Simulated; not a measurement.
# MoSe: magnetic states

Aim, for MoSe: find which magnetic order is lowest.

Computed with an electronic-structure code (DFT PBEsol, scalar-relativistic, plane waves, PAW for the base; runs at other levels say so in their headings and inputs, unless a step's input says otherwise).

2 further runs of the same task are left out: 2 set aside as unsound or not needed. Runs told in other sessions of the task aren't counted.

**1. The system as given**

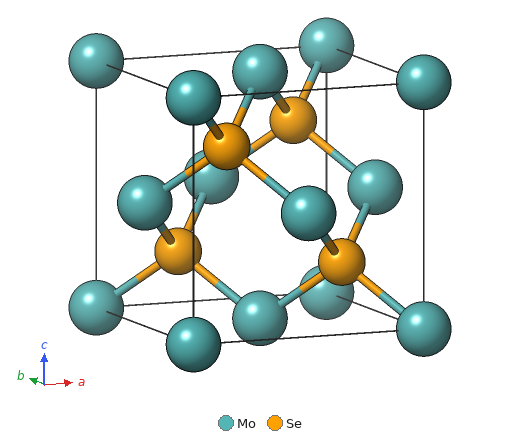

Start, viewed slightly off an axis; molybdenum teal, selenium orange. Atoms on the faces are drawn again on the opposite ones. The cell drawn here is the conventional one.

As a file:

```xyz
2
Lattice="0.0000 2.7889 2.7889 2.7889 0.0000 2.7889 2.7889 2.7889 0.0000" Properties=species:S:1:pos:R:3 pbc="T T T"
Mo    0.0000    0.0000    0.0000
Se    1.3944    1.3944    1.3944
```

This cell was relaxed beforehand with the same method: volume 21.69 Å³/atom, gap on the mesh none (metal).

This is a hypothetical structure, made by putting the elements on a prototype's sites.

**2. Magnetic start: no spin polarisation**

Contents of input.yaml:

```yaml
crystal:
  lattice:
    - [0.0, 2.7888866642, 2.7888866642]
    - [2.7888866642, 0.0, 2.7888866642]
    - [2.7888866642, 2.7888866642, 0.0]
  atoms:
    - { symbol: Mo, position: [0.0, 0.0, 0.0] }
    - { symbol: Se, position: [0.25, 0.25, 0.25] }
basis:
  ecutwfc: 420
kpoints:
  mp_grid: { grid: [14, 14, 14] }
hamiltonian:
  xc: pbesol
scf:
  occupations: { method: gaussian, width: 0.1 }
  lower_state_search: "off"
output:
  forces: true
  stress: true
  eigenvalues: true
```

On the command line:

```bash
dft run input.yaml --threads 1 --pin off --max-ram 2560MiB --backend cpu --events-out ev --progress --plain --runs-dir out
```

The log of the run, shortened:

```text
Warning: RAYON_NUM_THREADS=1 ignored (pool sized by the plan → 1); use --threads N
[...]
Pseudopotentials: kind: paw
Pseudopotential: Mo, paw, valence charge 14, recommended cutoff 420 eV (normal), Mo.paw
Pseudopotential: Se, paw, valence charge 16, recommended cutoff 420 eV (normal), Se.paw
Functional definition: PBEsol
[...]
Crystal: 2 atoms, lattice volume = 43.383 Å³
Basis set: ecut = 420 eV, 869 PW (Γ), exchange–correlation on 54×54×54 points (8 copies of the dense FFT grid, shifted against one another)
Bands: 19, of which v1, the nominal top of the filled ones, is band 15 counted from 1 (14 counted from 0)
Symmetry: 24 space group operations
Space group: F-43m (ITA 216), of the structure as read, at distance tolerance 3.5e-5 Å
k-points: 104 of 2744 (time reversal used)
[...]
SCF iter   1: F=—  HF=-10320.660345 eV  |F-HF|=—  |Δ(HF+E_count)|=         —  Δρ=3.69e-3  dr2=4.72e-3  ethr=1.77e-3  ⟨swp⟩=5.6  Hψ=9095  notcnv=0
[...]
SCF iter   6: F=-10320.661423 eV  HF=-10320.661423 eV  |F-HF|=2.10e-9  |Δ(HF+E_count)|=   1.14e-7  Δρ=3.18e-6  dr2=5.36e-9  ethr=3.33e-10  ⟨swp⟩=5.1  Hψ=8399  notcnv=0
[...]
SCF converged after 6 iterations
Free energy (F): -10320.661423 eV
[...]
E sigma→0 (E₀):  -10320.655204 eV
Entropy (-TS):   -0.012438 eV (-6.219 meV/atom)
Fermi energy:    12.320299 eV
[...]
--- Forces (eV/Å), atoms counted from 1 ---
  atom   1  Mo     0.00000000    -0.00000000    -0.00000000
  atom   2  Se    -0.00000000     0.00000000     0.00000000
[...]
--- Stress (GPa, compression-positive) ---
       -0.005402      -0.000000       0.000000
        0.000000      -0.005402      -0.000000
       -0.000000      -0.000000      -0.005402
  P = ⅓ Tr σ = -0.0054 GPa (-0.054 kbar)
--- Band table (eV; the first three rows and the last of 104) ---
  k-point 0: bands = ["-48.3296", "-36.4275", "-36.4275", "-36.4275", "-36.4136", "-36.4136", "-22.5096", "-22.5096", "-22.5096", "-2.5988", "7.2901", "7.2901", "7.2901", "11.7615", "11.7615", "13.6248", "16.8233", "16.8233", "16.8233"]
[...]
```

It took 3.6 s on 1 thread of Intel Xeon 6975P-C (Granite Rapids), shared host; peak memory 0.41 GiB.

Read-out: -5160.3276 eV/atom at zero smearing, pressure -0.01 GPa and no gap on the mesh.

**3. Magnetic start: large parallel starting moments**

input.yaml: that of step 2 with these lines changed.

```diff
@@ -6,3 +6,3 @@
   atoms:
-    - { symbol: Mo, position: [0.0, 0.0, 0.0] }
+    - { symbol: Mo, position: [0.0, 0.0, 0.0], spin: 3.5 }
     - { symbol: Se, position: [0.25, 0.25, 0.25] }
@@ -21 +21,4 @@
   eigenvalues: true
+  populations: true
+magnetization:
+  spin_polarized: true
```

On the command line:

```bash
dft run input.yaml --threads 1 --pin off --max-ram 2560MiB --backend cpu --events-out ev --progress --plain --runs-dir out
```

The log of the run, shortened:

```text
Warning: RAYON_NUM_THREADS=1 ignored (pool sized by the plan → 1); use --threads N
[...]
[... 4 set-up lines as earlier in the session ...]
[...]
Crystal: 2 atoms, lattice volume = 43.383 Å³
Basis set: ecut = 420 eV, 869 PW (Γ), exchange–correlation on 54×54×54 points (8 copies of the dense FFT grid, shifted against one another)
Bands: 21, of which v1, the nominal top of the filled ones, is band 15 counted from 1 (14 counted from 0)
[... 2 set-up lines as earlier in the session ...]
Magnetic group: BNS 216.74 (UNI 1576), of the structure as read, at distance tolerance 3.5e-5 Å
k-points: 104 of 2744 (time reversal used)
[...]
Starting moments: Σ|m| = 3.5 μB on 1 of 2 sites
[...]
WARN: the starting moments were not kept: the SCF closed with an absolute magnetisation of 4.2e-5 μB, where they sum to 3.5 μB in size (1 site). That is at most 0.1 of that sum. Measured as dr2_m measures the in/out step, that magnetisation stands 4.7e-10 eV from none, at or under the [...]
SCF converged after 40 iterations
Magnetization: -0.0000 μB (15.0000 up, 15.0000 down)
Absolute magnetization: 0.0000 μB (∫|ρ↑−ρ↓|, with the PAW one-centre terms)
Spin contamination: 0.0000 ħ² per cell (⟨S²⟩ above its minimum at these occupations)
Per-site moments (μB) at R_I (Å): [(-2.8057848086877834e-5, 0.996289263532547), (1.0847016722937511e-6, 0.996289263532547)]
Free energy (F): -10320.661423 eV
[...]
E sigma→0 (E₀):  -10320.655204 eV
Entropy (-TS):   -0.012438 eV (-6.219 meV/atom)
Fermi energy:    12.320351 eV
[...]
--- Forces (eV/Å), atoms counted from 1 ---
  atom   1  Mo     0.00000000    -0.00000000     0.00000000
  atom   2  Se    -0.00000000     0.00000000     0.00000000
[...]
--- Stress (GPa, compression-positive) ---
       -0.005313      -0.000000       0.000000
        0.000000      -0.005313      -0.000000
       -0.000000      -0.000000      -0.005313
  P = ⅓ Tr σ = -0.0053 GPa (-0.053 kbar)
--- Band table (eV; the first three rows and the last of 208) ---
[... band rows left out ...]
[...]
--- Löwdin populations: 2 sites ---
  site symbol       q [e]    m [muB]
     0     Mo     14.0122    -0.0000
     1     Se     15.8408     0.0000
  spilling = 0.004899 (of n_electrons = 30.000000)
```

Wall time 58 s (1 thread of Intel Xeon 6975P-C (Granite Rapids), shared host); peak memory 0.74 GiB.

This run gives -5160.3276 eV/atom at zero smearing, pressure -0.01 GPa and no gap on the mesh. The moments have vanished. The log warns that the starting moments were lost.

**4. Start: antiferromagnetic, doubled cell, propagation vector (0, 0, 1/2)**

Contents of input.yaml:

```yaml
crystal:
  lattice:
    - [0.0, 2.7888866642, 2.7888866642]
    - [2.7888866642, 0.0, 2.7888866642]
    - [5.5777733285, 5.5777733285, 0.0]
  atoms:
    - { symbol: Mo, position: [1.0, 0.0, 0.0], spin: 2.0 }
    - { symbol: Se, position: [0.25, 0.25, 0.125] }
    - { symbol: Mo, position: [1.0, 0.0, 0.5], spin: -2.0 }
    - { symbol: Se, position: [0.25, 0.25, 0.625] }
basis:
  ecutwfc: 420
kpoints:
  mp_grid: { grid: [14, 14, 7] }
hamiltonian:
  xc: pbesol
scf:
  occupations: { method: gaussian, width: 0.1 }
  lower_state_search: "off"
output:
  forces: true
  stress: true
  eigenvalues: true
  populations: true
magnetization:
  spin_polarized: true
```

On the command line:

```bash
dft run input.yaml --threads 1 --pin off --max-ram 2560MiB --backend cpu --events-out ev --progress --plain --runs-dir out
```

The log of the run, shortened:

```text
Warning: RAYON_NUM_THREADS=1 ignored (pool sized by the plan → 1); use --threads N
[...]
[... 4 set-up lines as earlier in the session ...]
[...]
Crystal: 4 atoms, lattice volume = 86.767 Å³
Basis set: ecut = 420 eV, 1731 PW (Γ), exchange–correlation on 54×54×108 points (8 copies of the dense FFT grid, shifted against one another)
Bands: 39, of which v1, the nominal top of the filled ones, is band 30 counted from 1 (29 counted from 0)
Symmetry: 6 space group operations
Space group: R3m (ITA 160), of the structure as read, at distance tolerance 4.4e-5 Å
Magnetic group: BNS 160.68 (UNI 1298), of the structure as read, at distance tolerance 4.4e-5 Å
k-points: 144 of 1372 (time reversal used)
[...]
Starting moments: Σ|m| = 4 μB on 2 of 4 sites
Starting magnetic order: antiferromagnet; a translation exchanges its spin sublattices: spin-degenerate at every k-point
[...]
WARN: the starting moments were not kept: the SCF closed with an absolute magnetisation of 5.3e-5 μB, where they sum to 4 μB in size (2 sites). That is at most 0.1 of that sum. Measured as dr2_m measures the in/out step, that magnetisation stands 3.9e-10 eV from none, at or under the [...]
Per-site moments (μB) at R_I (Å): [(-1.7606354973060624e-5, 0.9962892635345316), (-1.6566027384830457e-8, 0.9962892635345316), (1.7606354973060627e-5, 0.9962892635345315), (1.6566027384830093e-8, 0.9962892635345315)]
Free energy (F): -20641.322846 eV
[...]
E sigma→0 (E₀):  -20641.310409 eV
Entropy (-TS):   -0.024875 eV (-6.219 meV/atom)
Fermi energy:    12.320345 eV
[...]
--- Forces (eV/Å), atoms counted from 1 ---
  atom   1  Mo    -0.00000004    -0.00000004     0.00000004
  atom   2  Se     0.00000002     0.00000002    -0.00000002
  atom   3  Mo    -0.00000004    -0.00000004     0.00000004
  atom   4  Se     0.00000002     0.00000002    -0.00000002
[...]
--- Stress (GPa, compression-positive) ---
       -0.005327       0.000001      -0.000001
        0.000001      -0.005327      -0.000001
       -0.000001      -0.000001      -0.005327
  P = ⅓ Tr σ = -0.0053 GPa (-0.053 kbar)
--- Band table (eV; the first three rows and the last of 288) ---
[...]
--- Löwdin populations: 4 sites ---
  site symbol       q [e]    m [muB]
     0     Mo     14.0122    -0.0000
     1     Se     15.8408     0.0000
     2     Mo     14.0122     0.0000
     3     Se     15.8408    -0.0000
  spilling = 0.004899 (of n_electrons = 60.000000)
```

It took 50 s on 1 thread of Intel Xeon 6975P-C (Granite Rapids), shared host; peak memory 0.77 GiB.

Read-out: -5160.3276 eV/atom at zero smearing, pressure -0.01 GPa and no gap on the mesh. The moments have vanished. The log warns that the starting moments were lost.

**5. The magnetic starts in order of energy**

All runs keep the base geometry. A propagation vector, in units of the reciprocal vectors, doubles the cell. Energies are extrapolated to zero smearing. Site moments are spin moments in atom-centred spheres that scale with the neighbour distance.

```csv
start,ends,energy above the lowest (meV/atom),site moments (μB),gap on the mesh (eV),pressure (GPa),CPU time
no spin,non-magnetic (imposed),0.00,none,metal,0.0,3.6 s
large parallel starting moments,non-magnetic,0.00,none over 0.05,metal,0.0,58 s
"antiferromagnetic, doubled cell, propagation vector (0, 0, 1/2)",non-magnetic,0.00,none over 0.05,metal,0.0,50 s
```

(Continued in part 2 of 2.)
